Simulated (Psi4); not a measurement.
## MoNH2S2F: single-point calculation

System: MoNH2S2F, SMILES [NH2][Mo]([F])(=[S])=[S].
Method: HF/def2-TZVP, RHF, core potentials def2 (Psi4 1.11).

The geometry comes from this level: PBE0-D4/def2-TZVP.

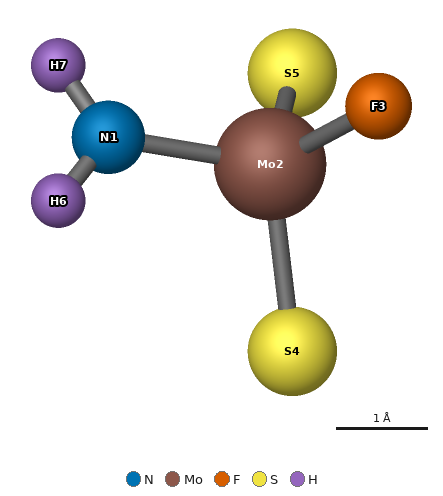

Fig. 1: The structure as given in the input (ball-and-stick view, seen at a tilt; atoms are numbered from 1 in the order of the input). Sticks mark near contacts.

**The input (calc.py)**
```python
import psi4

psi4.set_memory('1600 MB')
psi4.set_num_threads(1)
psi4.core.set_output_file('run.log', False)

m = psi4.geometry("""
N     -0.649500     0.875200     0.467300
Mo     0.423000    -0.550300    -0.181500
F      1.261600    -1.414200     1.217400
S     -0.839000    -1.874600    -1.205500
S      1.842200     0.271200    -1.487600
H     -1.640700     0.790400     0.640800
H     -0.336100     1.834400     0.503500
symmetry c1
""")

psi4.set_options({
    'basis': 'def2-TZVP',
    'scf_type': 'df',
    'guess': 'sadno',
})

e, wfn = psi4.energy("hf", molecule=m, return_wfn=True)
print('E =', round(e, 9))
```

Machine: 1 thread of Intel Xeon (Sapphire Rapids), 16 GiB of memory available, shared host.

Run as:
```bash
python calc.py
```

**Log**
```
=> Loading Basis Set <=

    Name: DEF2-TZVP
    Role: ORBITAL
    Keyword: BASIS

    !!!  WARNING: ECP capability is in beta. Please check occupations closely.  !!!

         ---------------------------------------------------------
                                   SCF
                              RHF Reference
                        1 Threads,   1525 MiB Core
         ---------------------------------------------------------

  ==> Geometry <==

    Molecular point group: c1
    Full point group: C1

    Geometry (in Angstrom), charge = 0, multiplicity = 1:

       Center              X                  Y                   Z               Mass
    ------------   -----------------  -----------------  -----------------  -----------------
         N           -1.088220716163     1.470059824750     0.838354519004    14.003074004430
         MO          -0.015720716163     0.044559824750     0.189554519004    97.905404820000
         F            0.822879283837    -0.819340175250     1.588454519004    18.998403162730
         S           -1.277720716163    -1.279740175250    -0.834445480996    31.972071174400
         S            1.403479283837     0.866059824750    -1.116545480996    31.972071174400
         H           -2.079420716163     1.385259824750     1.011854519004     1.007825032230
         H           -0.774820716163     2.429259824750     0.874554519004     1.007825032230

  Running in c1 symmetry.

  Rotational constants: A =      0.07988  B =      0.06087  C =      0.05326 [cm^-1]
  Rotational constants: A =   2394.64395  B =   1824.72484  C =   1596.68903 [MHz]
  Nuclear repulsion =  335.625903239100523

  Charge       = 0
  Multiplicity = 1
  Electrons    = 64
  Nalpha       = 32
  Nbeta        = 32

  ==> Algorithm <==

  SCF Algorithm Type is DF.
  DIIS enabled.
  MOM disabled.
  Fractional occupation disabled.
  Guess Type is SADNO.
  Energy threshold   = 1.00e-06
  Density threshold  = 1.00e-06
  Integral threshold = 1.00e-12

  ==> Primary Basis <==

  Basis Set: DEF2-TZVP
    Blend: DEF2-TZVP
    Number of shells: 70
    Number of basis functions: 188
    Number of Cartesian functions: 214
    Spherical Harmonics?: true
    Max angular momentum: 3

  Core potential: DEF2-TZVP
    Number of shells: 4
    Number of ECP primitives: 14
    Number of ECP core electrons: 28
    Max angular momentum: 3

   => Loading Basis Set <=

    Name: (DEF2-TZVP AUX)
    Role: JKFIT
    Keyword: DF_BASIS_SCF

  ==> Integral Setup <==

  DFHelper Memory: AOs need 0.189 GiB; user supplied 1.118 GiB.
  SCF_SUBTYPE=INCORE selected. In-core MEM_DF algorithm will be used.
  Using in-core AOs.

  ==> MemDFJK: Density-Fitted J/K Matrices <==

    J tasked:                   Yes
    K tasked:                   Yes
    wK tasked:                   No
    Memory [MiB]:              1144
    Algorithm:                 Core
    Schwarz Cutoff:           1E-12
    Mask sparsity (%):       5.4550
    Fitting Condition:        1E-10

   => Auxiliary Basis Set <=

  Basis Set: (DEF2-TZVP AUX)
    Blend: DEF2-UNIVERSAL-JKFIT
    Number of shells: 187
    Number of basis functions: 701
    Number of Cartesian functions: 920
    Spherical Harmonics?: true
    Max angular momentum: 6

  Minimum eigenvalue in the overlap matrix is 1.2585220091E-03.
  Reciprocal condition number of the overlap matrix is 1.9601000494E-04.
    Using symmetric orthogonalization.

  ==> Pre-Iterations <==

   -------------------------------------------------------
    Irrep   Nso     Nmo     Nalpha   Nbeta   Ndocc  Nsocc
   -------------------------------------------------------
     A        188     188      32      32      32       0
   -------------------------------------------------------
    Total     188     188      32      32      32       0
   -------------------------------------------------------

  ==> Iterations <==

                           Total Energy        Delta E     RMS |[F,P]|

   @DF-RHF iter   1: -1015.38937770172799   -1.01539e+03   1.58416e-02 DIIS/ADIIS
   @DF-RHF iter   2: -1014.55890065604171    8.30477e-01   1.43212e-02 DIIS/ADIIS
   @DF-RHF iter   3: -1016.99947665690706   -2.44058e+00   6.62621e-03 DIIS/ADIIS
   @DF-RHF iter   4: -1017.72833091617804   -7.28854e-01   2.19500e-03 DIIS/ADIIS
   @DF-RHF iter   5: -1017.80413705483329   -7.58061e-02   7.39881e-04 DIIS/ADIIS
   @DF-RHF iter   6: -1017.81510952839187   -1.09725e-02   1.82236e-04 DIIS/ADIIS
   @DF-RHF iter   7: -1017.81733396336938   -2.22443e-03   1.06248e-04 DIIS/ADIIS
   @DF-RHF iter   8: -1017.81815836570649   -8.24402e-04   5.36661e-05 DIIS
   @DF-RHF iter   9: -1017.81844129565025   -2.82930e-04   2.70917e-05 DIIS
   @DF-RHF iter  10: -1017.81854267445101   -1.01379e-04   1.39011e-05 DIIS
   @DF-RHF iter  11: -1017.81857434185872   -3.16674e-05   5.84768e-06 DIIS
   @DF-RHF iter  12: -1017.81857836119661   -4.01934e-06   3.12119e-06 DIIS
   @DF-RHF iter  13: -1017.81857927783244   -9.16636e-07   1.54998e-06 DIIS
   @DF-RHF iter  14: -1017.81857951863458   -2.40802e-07   7.90762e-07 DIIS
  Energy and wave function converged.

  ==> Post-Iterations <==

    Orbital Energies [Eh]
    ---------------------

    Doubly Occupied:

       1A    -91.966368     2A    -91.966358     3A    -26.286763
       4A    -15.603592     5A     -8.972733     6A     -8.972720
       7A     -6.652779     8A     -6.652766     9A     -6.652209
      10A     -6.652196    11A     -6.651897    12A     -6.651884
      13A     -3.216865    14A     -2.056709    15A     -2.051661
      16A     -2.050350    17A     -1.546984    18A     -1.164734
      19A     -0.924121    20A     -0.908593    21A     -0.713735
      22A     -0.683347    23A     -0.660944    24A     -0.659674
      25A     -0.622844    26A     -0.491673    27A     -0.488842
      28A     -0.484685    29A     -0.429322    30A     -0.428077
      31A     -0.390130    32A     -0.364383

    Virtual:

      33A     -0.010203    34A      0.012923    35A      0.042269
      36A      0.061044    37A      0.067582    38A      0.084294
      39A      0.103410    40A      0.109104    41A      0.113621
      42A      0.194237    43A      0.202651    44A      0.307860
      45A      0.319314    46A      0.322267    47A      0.368102
      48A      0.375301    49A      0.377735    50A      0.382786
      51A      0.414611    52A      0.423933    53A      0.450038
      54A      0.454933    55A      0.467233    56A      0.469365
      57A      0.487552    58A      0.489056    59A      0.528327
      60A      0.558599    61A      0.572163    62A      0.578410
      63A      0.631355    64A      0.636460    65A      0.647732
      66A      0.652770    67A      0.680149    68A      0.688312
      69A      0.716053    70A      0.722975    71A      0.735369
      72A      0.777306    73A      0.832852    74A      0.840312
      75A      0.909132    76A      0.931034    77A      0.937018
      78A      1.078612    79A      1.082248    80A      1.211776
      81A      1.228508    82A      1.262038    83A      1.294104
      84A      1.322699    85A      1.368655    86A      1.436242
      87A      1.438564    88A      1.474748    89A      1.526202
      90A      1.563946    91A      1.566917    92A      1.583278
      93A      1.587188    94A      1.606407    95A      1.691827
      96A      1.697291    97A      1.757083    98A      1.768934
      99A      1.784474   100A      1.793476   101A      1.816270
     102A      1.828353   103A      1.833264   104A      1.868253
     105A      1.870719   106A      1.896901   107A      1.926871
     108A      1.930832   109A      1.941079   110A      1.944369
     111A      1.950150   112A      1.963719   113A      1.975482
     114A      1.988935   115A      2.023315   116A      2.024782
     117A      2.048683   118A      2.095983   119A      2.107956
     120A      2.121093   121A      2.136597   122A      2.144923
     123A      2.147189   124A      2.156693   125A      2.180570
     126A      2.199732   127A      2.202774   128A      2.227115
     129A      2.254720   130A      2.374817   131A      2.377958
     132A      2.452351   133A      2.457024   134A      2.464384
     135A      2.541544   136A      2.560109   137A      2.609749
     138A      2.640553   139A      2.735673   140A      2.738176
     141A      2.776476   142A      2.899506   143A      3.091459
     144A      3.208240   145A      3.378986   146A      3.538446
     147A      3.622856   148A      3.626220   149A      3.772793
     150A      3.772973   151A      4.110609   152A      4.367376
     153A      4.564477   154A      4.619492   155A      4.647284
     156A      4.668129   157A      4.786116   158A      5.043351
     159A      5.115190   160A      5.149320   161A      5.322939
     162A      5.518461   163A      5.661960   164A      6.081430
     165A      7.386029   166A      7.386527   167A      7.399949
     168A      7.400284   169A      7.419001   170A      7.419132
     171A      7.451200   172A      8.906199   173A      8.912239
     174A      9.019393   175A      9.019658   176A      9.408496
     177A      9.546114   178A      9.560013   179A      9.566955
     180A      9.583251   181A      9.889780   182A      9.935268
     183A     19.214419   184A     19.281494   185A     24.845143
     186A     32.987823   187A     58.824514   188A     85.765113

    Final Occupation by Irrep:
              A
    DOCC [    32 ]
    NA   [    32 ]
    NB   [    32 ]

  @DF-RHF Final Energy: -1017.81857951863458

   => Energetics <=

    Nuclear Repulsion Energy =            335.6259032391005235
    One-Electron Energy =               -2098.8490838134093792
    Two-Electron Energy =                 745.4046010556742203
    Total Energy =                      -1017.8185795186345786

Computation Completed

Properties will be evaluated at   0.000000,   0.000000,   0.000000 [a0]

Properties computed using the SCF density matrix

 Multipole Moments:

 ------------------------------------------------------------------------------------
     Multipole            Electronic (a.u.)      Nuclear  (a.u.)        Total (a.u.)
 ------------------------------------------------------------------------------------

 L = 1.  Multiply by 2.5417464519 to convert [e a0] to [Debye]
 Dipole X            :          1.5777520           -2.4071820           -0.8294300
 Dipole Y            :         -0.3156487            1.3905149            1.0748661
 Dipole Z            :         12.5959422          -12.3042162            0.2917260
 Magnitude           :                                                    1.3886668

 ------------------------------------------------------------------------------------

	total time  =          4 seconds =       0.07 minutes
```

**Standard output**
```
E = -1017.818579519
```

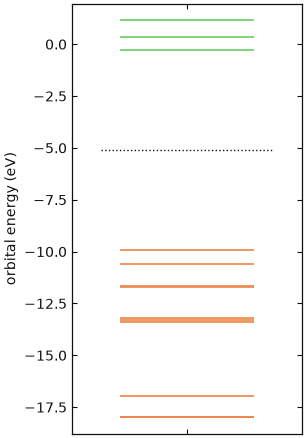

Fig. 2: Orbital energies near the frontier; the dotted line parts filled from empty levels, and levels within 0.02 eV of each other stand side by side. Highest filled −9.92 eV, lowest empty −0.28 eV, 9.64 eV apart.

**Results in brief**

| quantity | value |
| --- | --- |
| outcome | converged |
| total energy | −1017.818580 hartree |
| basis functions | 188 |
| HOMO | −9.92 eV |
| LUMO | −0.28 eV |
| dipole moment | 3.53 D |
| wall time | 5.1 s |
| peak memory | 0.44 GiB |
